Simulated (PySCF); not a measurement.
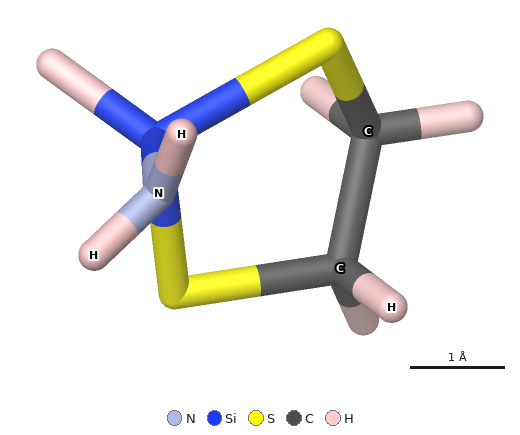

**Figure 1.** The input geometry (stick view, seen at a tilt).

## Excited-state calculation, with input and output: C₂H₇NS₂Si

System: C₂H₇NS₂Si, SMILES N[SiH]1SCCS1.
Method: TDDFT PBE0/def2-SVPD, vertical, gas phase, core orbitals frozen in the response (PySCF 2.14.0).

The geometry comes from this level: GFN2-xTB.

### Input file
```
{"job": {"kind": "uv", "xc": "PBE0", "basis": "def2-SVPD", "nstates": 6, "ntriplets": 2}, "charge": 0, "multiplicity": 1}
N      2.434561     0.083196    -0.444668
Si     1.159590    -0.103982     0.684040
S     -0.140598    -1.691990     0.060860
C     -1.399610    -0.578253    -0.653129
C     -1.646124     0.609688     0.246527
S     -0.127157     1.597824     0.464062
H      2.931811     0.958142    -0.484440
H      3.053184    -0.691149    -0.624215
H      1.458753    -0.320138     2.092603
H     -2.306990    -1.171202    -0.765797
H     -1.048558    -0.260407    -1.635060
H     -1.985460     0.291002     1.232773
H     -2.387791     1.277756    -0.191285
```

The first line tells a small driver script what to run in PySCF; the rest is the geometry in Å.

Launched with:
```bash
OMP_NUM_THREADS=1 python <driver script> task.json out
```

### Log
```
coarse grid: 12448 points
cycle   1  E = -1220.0024368908  dE =  6.492e-01  |g| = 4.225e-01  |ddm| = 4.964e+00
cycle   2  E = -1219.9813549209  dE =  2.108e-02  |g| = 5.325e-01  |ddm| = 1.825e+00
cycle   3  E = -1220.0467990264  dE = -6.544e-02  |g| = 6.245e-02  |ddm| = 9.637e-01
cycle   4  E = -1220.0477536304  dE = -9.546e-04  |g| = 2.085e-02  |ddm| = 1.322e-01
cycle   5  E = -1220.0478726251  dE = -1.190e-04  |g| = 4.577e-03  |ddm| = 4.591e-02
cycle   6  E = -1220.0478787214  dE = -6.096e-06  |g| = 1.513e-03  |ddm| = 1.246e-02
final grid: 106432 points
cycle   7  E = -1220.1681061596  dE = -1.791e-05  |g| = 9.747e-03  |ddm| = 8.364e-02
cycle   8  E = -1220.1680800630  dE =  2.610e-05  |g| = 1.391e-02  |ddm| = 3.293e-02
cycle   9  E = -1220.1681301433  dE = -5.008e-05  |g| = 8.937e-04  |ddm| = 2.034e-02
cycle  10  E = -1220.1681303836  dE = -2.403e-07  |g| = 1.599e-04  |ddm| = 2.340e-03
cycle  11  E = -1220.1681303902  dE = -6.570e-09  |g| = 6.576e-05  |ddm| = 3.673e-04
cycle  12  E = -1220.1681303910  dE = -8.647e-10  |g| = 2.252e-05  |ddm| = 1.130e-04
```

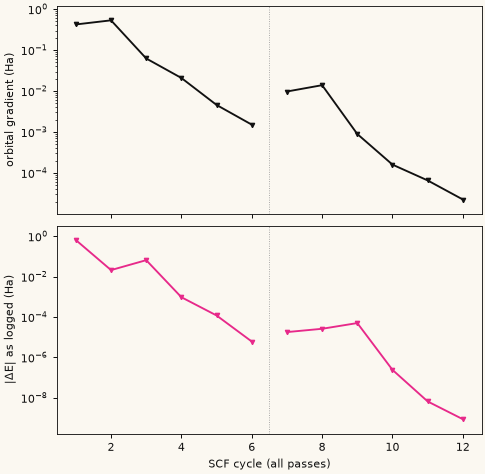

**Figure 2.** Convergence of the self-consistent field: orbital gradient and size of the energy change against the SCF cycle. The dotted line marks the change from a coarse to the final integration grid. The first 6 cycles use a coarse grid, the final grid takes over at cycle 7, and the field converges after 12 cycles in all.

```
converged SCF energy = -1220.1681303910

Static polarisability (au): isotropic 95.080, principal 80.485 99.776 104.979

Singlet excitations
state   eV       nm        f      main configurations
  1   5.1272    241.8   0.00180   H->L 0.93
  2   5.2485    236.2   0.00406   H-1->L 0.91
  3   5.9174    209.5   0.01402   H->L+1 0.82, H-1->L+1 0.12
  4   6.0217    205.9   0.00388   H-1->L+1 0.77, H->L+1 0.09
  5   6.1741    200.8   0.00597   H-2->L 0.86
  6   6.3771    194.4   0.01102   H->L+2 0.79

Triplet excitations (Tamm-Dancoff, eV): 4.7673 4.8520
```

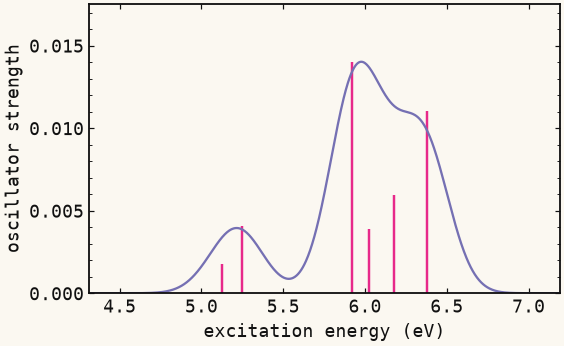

**Figure 3.** Computed excitations as sticks (degenerate states added up, dark ones marked on the axis), with a Gaussian envelope of 0.35 eV full width at half maximum, scaled to the tallest. Of the 6 states the lowest lies at 5.13 eV (f = 0.002); the strongest line is at 5.92 eV, or 210 nm (f = 0.014).

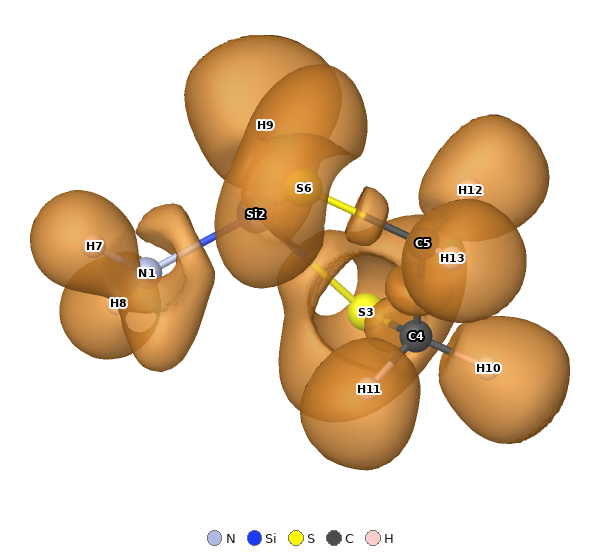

**Figure 4.** Isosurface of the electron localisation function at 0.8 (orange), seen at a tilt. Only the valence region is drawn (cores and ρ < 0.01 e/Å³ removed). Values along the shortest contacts: C–C (1.51 Å): the ELF peaks at about 0.95 between the atoms (localised, shared-pair bonding).

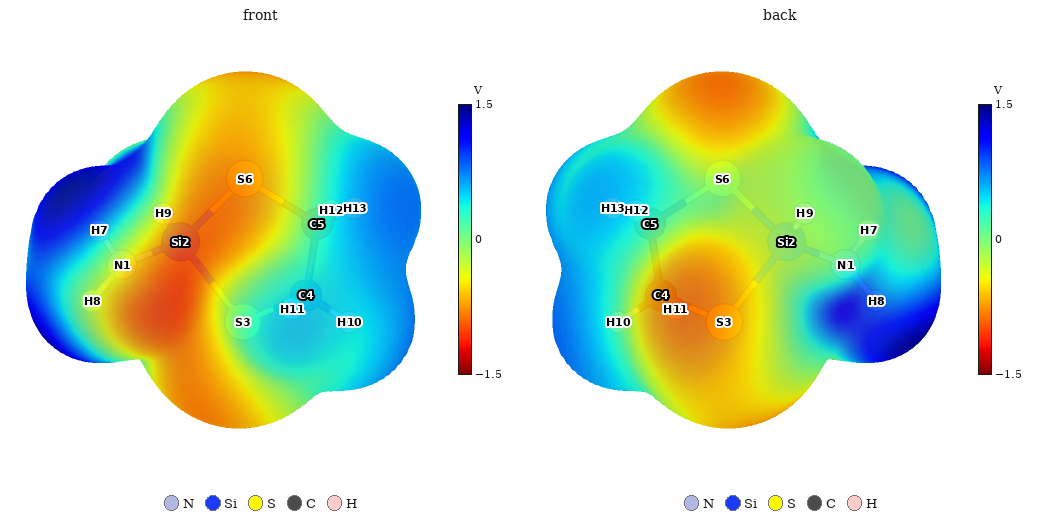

**Figure 5.** The molecular electrostatic potential painted on the density surface at 0.001 e/bohr³, seen at a tilt and from behind; red is negative and blue positive. Its dipole moment is 0.65 D.

### Results in brief

- outcome: converged
- total energy: −1220.168130 hartree
- HOMO: −6.89 eV
- LUMO: −0.38 eV
- dipole moment: 0.65 D
- mean polarisability: 95.08 a.u.
- lowest singlet excitation: 5.13 eV
- hardware: 1 CPU thread, shared host
- wall time: 35 s
- peak memory: 0.82 GiB

Hardware: one thread of Arm Neoverse V1. The machine was shared with other jobs.
